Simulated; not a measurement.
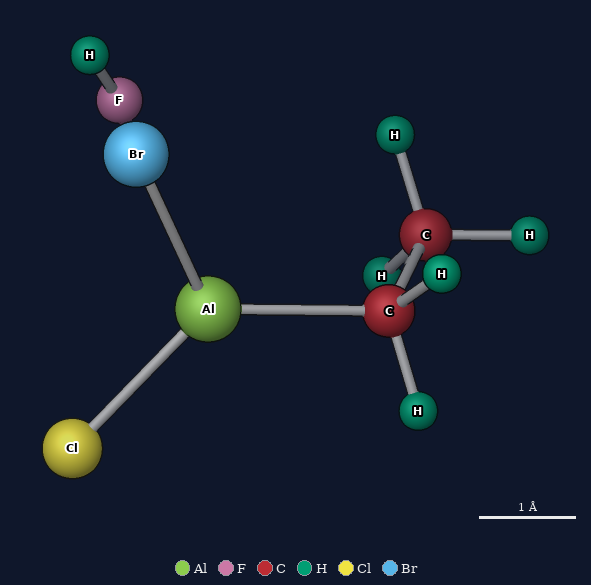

*The input geometry (ball-and-stick view, seen at a tilt). Sticks mark near contacts.*

Bond lengths as drawn: Al–Br 2.38 Å, Al–C 1.95 Å, Al–Cl 2.10 Å, C–C 1.54 Å, C–H 1.09 to 1.10 Å and F–H 0.91 Å.

# C₂H₆AlBrClF: geometry relaxation

The run: geometry relaxation of C₂H₆AlBrClF. Method and program: RHF/def2-SVP.

It belongs to a series of runs on one base structure; here: end point B relaxed.

### The program's output
```
The last accepted step is kept in [file] (removed where the run ends without a failure and the disk answers)
Engine: dft, x86_64-unknown-linux-gnu
Functional definition: HF
  exchange = exact_x
  correlation = 0
1467 factors; integrals over basis functions are off by at most 3.6e-4 eV
mean field evaluation 1: about -93930.3956 eV, gradient 3.4e1 eV
mean field evaluation 2: about -93930.4651 eV, gradient 3.4e1 eV
mean field evaluation 4: about -93933.4033 eV, gradient 3.0e0 eV
mean field evaluation 8: about -93933.4373 eV, gradient 1.7e-1 eV
mean field -93933.43740861 eV, -3451.9901543957 hartree, gradient 5.3e-5 eV, S^2 0.000000; 0 other end points of the search recorded, 0 dependent functions left out
the calculation of the forces begins
reference -93933.43740861 eV, -3451.9901543957 hartree; 46, 46 occupied and 94, 94 virtual orbitals, 1467 factors
relax step   1: F+E_penalty+E_count = -93933.43740861 eV  Δ(F+E_penalty+E_count) = +0.000e0 eV  max|allowed force component| = 7.630e-1 eV/Å  Δτ_max = 0.0000 Å  (35 SCF iters, accepted)
these checks for a lower state are left out or cut short: starts, cluster_reference, orbital_swaps, neighbouring_geometries, increment
1467 factors; integrals over basis functions are off by at most 4.0e-4 eV
mean field evaluation 16: about -93933.5230 eV, gradient 7.0e-4 eV
mean field -93933.52302036 eV, -3451.9933005694 hartree, gradient 3.1e-5 eV, S^2 0.000000; 0 other end points of the search recorded, 0 dependent functions left out
the calculation of the forces begins
reference -93933.52302036 eV, -3451.9933005694 hartree; 46, 46 occupied and 94, 94 virtual orbitals, 1467 factors
relax step   2: F+E_penalty+E_count = -93933.52302036 eV  Δ(F+E_penalty+E_count) = -8.561e-2 eV  max|allowed force component| = 1.259e0 eV/Å  Δτ_max = 0.1972 Å  (31 SCF iters, accepted)
these checks for a lower state are left out or cut short: starts, cluster_reference, orbital_swaps, neighbouring_geometries, increment
1467 factors; integrals over basis functions are off by at most 3.4e-4 eV
mean field -93933.64032682 eV, -3451.9976115023 hartree, gradient 2.9e-5 eV, S^2 0.000000; 0 other end points of the search recorded, 0 dependent functions left out
the calculation of the forces begins
reference -93933.64032682 eV, -3451.9976115023 hartree; 46, 46 occupied and 94, 94 virtual orbitals, 1467 factors
relax step   3: F+E_penalty+E_count = -93933.64032682 eV  Δ(F+E_penalty+E_count) = -1.173e-1 eV  max|allowed force component| = 1.173e0 eV/Å  Δτ_max = 0.1951 Å  (32 SCF iters, accepted)
these checks for a lower state are left out or cut short: starts, cluster_reference, orbital_swaps, neighbouring_geometries, increment
1467 factors; integrals over basis functions are off by at most 3.2e-4 eV
mean field evaluation 32: about -93933.7207 eV, gradient 1.0e-5 eV
mean field -93933.72067973 eV, -3452.0005644173 hartree, gradient 2.7e-5 eV, S^2 0.000000; 0 other end points of the search recorded, 0 dependent functions left out
the calculation of the forces begins
reference -93933.72067973 eV, -3452.0005644173 hartree; 46, 46 occupied and 94, 94 virtual orbitals, 1467 factors
relax step   4: F+E_penalty+E_count = -93933.72067973 eV  Δ(F+E_penalty+E_count) = -8.035e-2 eV  max|allowed force component| = 2.968e-1 eV/Å  Δτ_max = 0.1962 Å  (32 SCF iters, accepted)
these checks for a lower state are left out or cut short: starts, cluster_reference, orbital_swaps, neighbouring_geometries, increment
1467 factors; integrals over basis functions are off by at most 3.4e-4 eV
mean field -93933.72561116 eV, -3452.0007456442 hartree, gradient 2.7e-5 eV, S^2 0.000000; 0 other end points of the search recorded, 0 dependent functions left out
the calculation of the forces begins
reference -93933.72561116 eV, -3452.0007456442 hartree; 46, 46 occupied and 94, 94 virtual orbitals, 1467 factors
relax step   5: F+E_penalty+E_count = -93933.72561116 eV  Δ(F+E_penalty+E_count) = -4.931e-3 eV  max|allowed force component| = 1.501e-1 eV/Å  Δτ_max = 0.0740 Å  (33 SCF iters, accepted)
these checks for a lower state are left out or cut short: starts, cluster_reference, orbital_swaps, neighbouring_geometries, increment
1467 factors; integrals over basis functions are off by at most 3.4e-4 eV
mean field -93933.72703721 eV, -3452.0007980506 hartree, gradient 2.7e-5 eV, S^2 0.000000; 0 other end points of the search recorded, 0 dependent functions left out
the calculation of the forces begins
reference -93933.72703721 eV, -3452.0007980506 hartree; 46, 46 occupied and 94, 94 virtual orbitals, 1467 factors
relax step   6: F+E_penalty+E_count = -93933.72703721 eV  Δ(F+E_penalty+E_count) = -1.426e-3 eV  max|allowed force component| = 4.475e-2 eV/Å  Δτ_max = 0.0334 Å  (34 SCF iters, accepted)
these checks for a lower state are left out or cut short: starts, cluster_reference, orbital_swaps, neighbouring_geometries, increment
1467 factors; integrals over basis functions are off by at most 3.4e-4 eV
mean field -93933.72744403 eV, -3452.0008130007 hartree, gradient 1.1e-5 eV, S^2 0.000000; 0 other end points of the search recorded, 0 dependent functions left out
the calculation of the forces begins
reference -93933.72744403 eV, -3452.0008130007 hartree; 46, 46 occupied and 94, 94 virtual orbitals, 1467 factors
relax step   7: F+E_penalty+E_count = -93933.72744403 eV  Δ(F+E_penalty+E_count) = -4.068e-4 eV  max|allowed force component| = 1.926e-2 eV/Å  Δτ_max = 0.0164 Å  (26 SCF iters, accepted)
1467 factors; integrals over basis functions are off by at most 3.4e-4 eV
mean field evaluation 64: about -93933.7274 eV, gradient 1.1e-4 eV
```

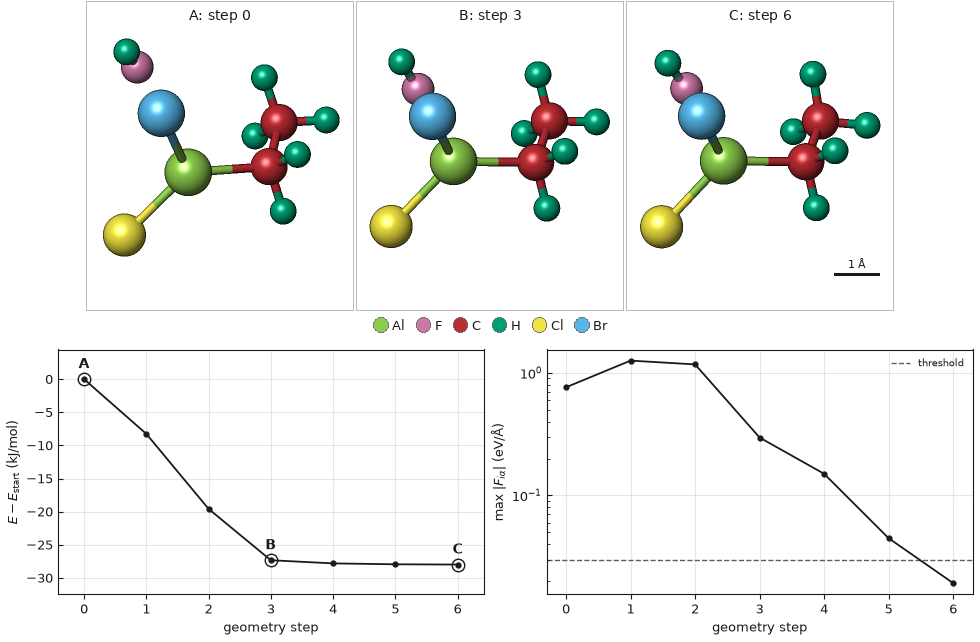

*Frames of the relaxation (ball-and-stick view, seen at a tilt) above the curves, on which the letters mark them (the first geometry is step 0 here and step 1 in the log).*

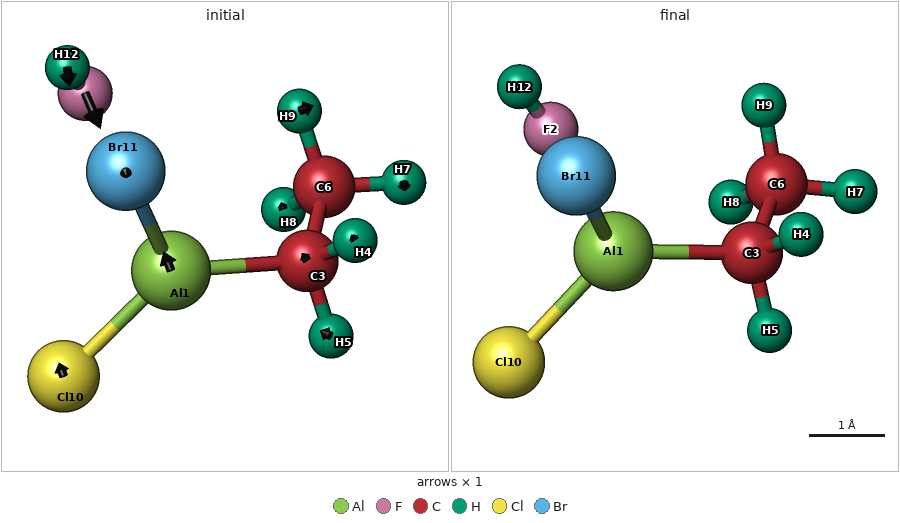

*Before (left) and after (right) the relaxation, at one scale (ball-and-stick view, seen at a tilt). The black arrows give the displacements, at true length.*

The atom that moves furthest after the best rigid fit is F2 (0.55 Å). By element the largest moves are F 0.55 Å, Al 0.28 Å, H 0.27 Å, Cl 0.20 Å, C 0.13 Å, Br 0.12 Å. Distances before and after: Al1–F2 2.881 → 2.076 Å, Al1–Br11 2.379 → 2.315 Å, Al1–Cl10 2.099 → 2.121 Å, Al1–C3 1.953 → 1.959 Å. New bonds form: Al1–F2 (2.88 → 2.08 Å). Among the angles that change: C3–Al1–Cl10 125.3° → 121.3°. Over 6 geometry steps the energy falls by 28.0 kJ/mol. Largest force component: 0.76 eV/Å at the start, 0.019 eV/Å at the end. (Atoms are counted from 1 in the order of the input.)

```
mean field -93933.72744403 eV, -3452.0008130007 hartree, gradient 1.1e-5 eV, S^2 0.000000; 1 other end points of the search recorded, 0 dependent functions left out
the calculation of the forces begins
reference -93933.72744403 eV, -3452.0008130007 hartree; 46, 46 occupied and 94, 94 virtual orbitals, 1467 factors
Total energy: -93933.72744403 eV, -3452.0008130007 hartree
Atom 0 at    -0.022944    -0.587720    -0.255649 Å, force    -0.006511    -0.002084    -0.007291 eV/Å
Atom 1 at     0.078922     0.106514     1.698658 Å, force     0.004630     0.016700    -0.012991 eV/Å
Atom 2 at     1.761414    -0.198406    -0.963960 Å, force     0.005027     0.002648     0.019258 eV/Å
Atom 3 at     2.266079    -1.152507    -1.150112 Å, force     0.001199    -0.000667    -0.000129 eV/Å
Atom 4 at     1.623771     0.258442    -1.950108 Å, force    -0.003615    -0.000943    -0.007055 eV/Å
Atom 5 at     2.669793     0.702849    -0.111047 Å, force     0.013039     0.003629     0.008732 eV/Å
Atom 6 at     3.632294     0.874459    -0.598856 Å, force    -0.012540     0.001240     0.003537 eV/Å
Atom 7 at     2.220244     1.683154     0.067088 Å, force     0.003049    -0.011758    -0.002523 eV/Å
Atom 8 at     2.880907     0.261092     0.866387 Å, force    -0.008026     0.005271    -0.018289 eV/Å
Atom 9 at    -1.724100     0.505921    -0.894667 Å, force     0.010490    -0.006450     0.005505 eV/Å
Atom 10 at    -0.505185    -2.703127     0.550901 Å, force    -0.002151     0.010145    -0.003567 eV/Å
Atom 11 at    -0.198895    -0.528773     2.297164 Å, force    -0.004591    -0.017732     0.014812 eV/Å
Dipole moment:     0.369156     0.131564     0.561520 e Å
```

### Trajectory as extended XYZ (Å, eV, eV/Å), 7 frames, from step=1 to step=7
```
12
Properties=species:S:1:pos:R:3:forces:R:3 step=1 energy=-93933.43741
Al   -0.0416   -0.5869   -0.5344   -0.1113  -0.6979   0.7128
F     0.1142    0.1765    2.2397   -0.0973  -0.3191  -0.1684
C     1.7852   -0.1783   -1.0918   -0.0210  -0.0554   0.0058
H     2.2820   -1.1427   -1.2464    0.0086   0.0209   0.0024
H     1.7393    0.2978   -2.0769    0.0004   0.0066   0.0008
C     2.6228    0.6869   -0.1347    0.0597   0.0569   0.0303
H     3.6510    0.7869   -0.4970   -0.0979   0.0046   0.0319
H     2.2107    1.6960   -0.0398    0.0256  -0.0822   0.0104
H     2.6691    0.2586    0.8702    0.0042   0.0318  -0.0781
Cl   -1.7507    0.4978   -1.0912    0.0064  -0.0123   0.0049
Br   -0.4632   -2.6185    0.6303    0.1307   0.7630  -0.4858
H    -0.1367   -0.6521    2.5277    0.0921   0.2830  -0.0670
12
Properties=species:S:1:pos:R:3:forces:R:3 step=2 energy=-93933.52302
Al   -0.0349   -0.5919   -0.4657    0.0733  -0.0152   0.4016
F     0.1010    0.1332    2.0478   -0.3305  -1.1357   0.6007
C     1.7792   -0.1850   -1.0684   -0.0388   0.0189  -0.0062
H     2.2810   -1.1448   -1.2327    0.0094   0.0078   0.0105
H     1.7161    0.2921   -2.0529   -0.0043  -0.0075   0.0201
C     2.6253    0.6871   -0.1259    0.0403  -0.0006  -0.0270
H     3.6455    0.7956   -0.5021   -0.0200   0.0193   0.0179
H     2.2069    1.6910   -0.0235    0.0017  -0.0145   0.0125
H     2.6887    0.2587    0.8761    0.0284   0.0095  -0.0083
Cl   -1.7412    0.4873   -1.0439   -0.0716   0.0895  -0.0396
Br   -0.4648   -2.5721    0.6068   -0.0454  -0.2306  -0.0928
H    -0.1204   -0.6292    2.5402    0.3575   1.2591  -0.8894
12
Properties=species:S:1:pos:R:3:forces:R:3 step=3 energy=-93933.64033
Al   -0.0320   -0.6049   -0.3463    0.1233   0.1144   0.1587
F     0.1217    0.1831    1.8604   -0.3348  -1.1728   0.3332
C     1.7611   -0.1928   -1.0156    0.0067   0.0011   0.0628
H     2.2659   -1.1485   -1.1948    0.0109   0.0092   0.0089
H     1.6650    0.2809   -1.9999   -0.0373  -0.0247   0.0526
C     2.6330    0.6890   -0.1056    0.0308  -0.0195  -0.0742
H     3.6393    0.8065   -0.5151   -0.0144   0.0192   0.0229
H     2.2087    1.6887    0.0082    0.0027   0.0088   0.0211
H     2.7336    0.2636    0.8947    0.0520   0.0110   0.0023
Cl   -1.7315    0.4817   -0.9474   -0.1206   0.1017  -0.0051
Br   -0.4868   -2.6835    0.5132    0.0034  -0.0356   0.0925
H    -0.0957   -0.5420    2.4040    0.2774   0.9872  -0.6757
12
Properties=species:S:1:pos:R:3:forces:R:3 step=4 energy=-93933.72068
Al   -0.0318   -0.5881   -0.2649    0.1265   0.0288  -0.0577
F     0.1086    0.1229    1.6742   -0.1013  -0.2968   0.2838
C     1.7528   -0.1940   -0.9751   -0.0086  -0.0239  -0.0295
H     2.2552   -1.1501   -1.1607    0.0058   0.0144   0.0107
H     1.6319    0.2700   -1.9618   -0.0019  -0.0217   0.0541
C     2.6483    0.6971   -0.0976   -0.0172  -0.0323  -0.0602
H     3.6432    0.8186   -0.5333   -0.0266   0.0130   0.0180
H     2.2209    1.6949    0.0227    0.0166   0.0262   0.0225
H     2.7796    0.2784    0.9028    0.0558   0.0105  -0.0030
Cl   -1.7326    0.5032   -0.8817   -0.1046   0.0544  -0.0384
Br   -0.4885   -2.7035    0.5392   -0.0143  -0.0364   0.0390
H    -0.1051   -0.5274    2.2920    0.0697   0.2639  -0.2393
12
Properties=species:S:1:pos:R:3:forces:R:3 step=5 energy=-93933.72561
Al   -0.0275   -0.5898   -0.2662    0.0714   0.0043   0.0319
F     0.1011    0.1099    1.6913   -0.0923  -0.1458   0.1409
C     1.7584   -0.1952   -0.9724    0.0021   0.0065  -0.0037
H     2.2635   -1.1480   -1.1657   -0.0091   0.0040   0.0126
H     1.6274    0.2717   -1.9553   -0.0002  -0.0089   0.0083
C     2.6624    0.6981   -0.1051    0.0005  -0.0071  -0.0014
H     3.6419    0.8447   -0.5675   -0.0320   0.0045   0.0042
H     2.2246    1.6882    0.0458    0.0135  -0.0074   0.0080
H     2.8362    0.2670    0.8845    0.0041   0.0055  -0.0342
Cl   -1.7353    0.4994   -0.8863   -0.0152   0.0084  -0.0100
Br   -0.4916   -2.7021    0.5547   -0.0158  -0.0093  -0.0064
H    -0.1787   -0.5221    2.2980    0.0730   0.1454  -0.1501
12
Properties=species:S:1:pos:R:3:forces:R:3 step=6 energy=-93933.72704
Al   -0.0239   -0.5881   -0.2591   -0.0073  -0.0132   0.0045
F     0.0860    0.1073    1.6932   -0.0199  -0.0294   0.0448
C     1.7613   -0.1967   -0.9669    0.0075   0.0065   0.0237
H     2.2667   -1.1499   -1.1564   -0.0066  -0.0008   0.0045
H     1.6263    0.2646   -1.9514   -0.0052  -0.0030  -0.0069
C     2.6686    0.7015   -0.1087    0.0183   0.0064   0.0172
H     3.6376    0.8636   -0.5878   -0.0289   0.0017   0.0046
H     2.2238    1.6861    0.0595    0.0099  -0.0218  -0.0006
H     2.8677    0.2642    0.8739   -0.0148   0.0077  -0.0409
Cl   -1.7335    0.4978   -0.8890    0.0210   0.0020  -0.0034
Br   -0.5075   -2.7022    0.5529    0.0093   0.0115  -0.0086
H    -0.1908   -0.5263    2.2958    0.0167   0.0323  -0.0390
12
Properties=species:S:1:pos:R:3:forces:R:3 step=7 energy=-93933.72744
Al   -0.0229   -0.5877   -0.2556   -0.0065  -0.0021  -0.0073
F     0.0789    0.1065    1.6987    0.0046   0.0167  -0.0130
C     1.7614   -0.1984   -0.9640    0.0050   0.0026   0.0193
H     2.2661   -1.1525   -1.1501    0.0012  -0.0007  -0.0001
H     1.6238    0.2584   -1.9501   -0.0036  -0.0009  -0.0071
C     2.6698    0.7028   -0.1110    0.0130   0.0036   0.0087
H     3.6323    0.8745   -0.5989   -0.0125   0.0012   0.0035
H     2.2202    1.6832    0.0671    0.0030  -0.0118  -0.0025
H     2.8809    0.2611    0.8664   -0.0080   0.0053  -0.0183
Cl   -1.7241    0.5059   -0.8947    0.0105  -0.0065   0.0055
Br   -0.5052   -2.7031    0.5509   -0.0022   0.0101  -0.0036
H    -0.1989   -0.5288    2.2972   -0.0046  -0.0177   0.0148
```

The run was set up as follows.

### Input file
```yaml
crystal:
  periodic: [false, false, false]
  atoms:
    - { symbol: Al, position_ang: [-0.041569, -0.586943, -0.534365] }
    - { symbol: F, position_ang: [0.114162, 0.176464, 2.239739] }
    - { symbol: C, position_ang: [1.78522, -0.178294, -1.091801] }
    - { symbol: H, position_ang: [2.282021, -1.142708, -1.24644] }
    - { symbol: H, position_ang: [1.739339, 0.297785, -2.076924] }
    - { symbol: C, position_ang: [2.622818, 0.686909, -0.134652] }
    - { symbol: H, position_ang: [3.651023, 0.786881, -0.496961] }
    - { symbol: H, position_ang: [2.210722, 1.696036, -0.039818] }
    - { symbol: H, position_ang: [2.669056, 0.258556, 0.870164] }
    - { symbol: Cl, position_ang: [-1.750653, 0.497796, -1.091163] }
    - { symbol: Br, position_ang: [-0.463157, -2.618525, 0.630305] }
    - { symbol: H, position_ang: [-0.136683, -0.652058, 2.527716] }
basis:
  gaussian: { orbitals: def2-SVP }
hamiltonian:
  xc: hf
relax:
  f_tol: 0.03
  max_steps: 50
```

Run as:
```bash
dft run input.yaml --threads 4 --pin off --max-ram 5120MiB --backend cpu --events-out ev --progress --plain --runs-dir out
```

### Results in brief

| quantity | value |
| --- | --- |
| outcome | converged |
| total energy | −93933.7274 eV |
| mean-field energy | −93933.7274 eV |
| largest force (length of the vector) at the end | 0.024 eV/Å |
| hardware | 4 threads of Intel Xeon (Granite Rapids), 32 GiB of memory available, shared host |
| wall time | 9.9 s (CPU time 34 s) |
| peak memory | 0.4 GiB |
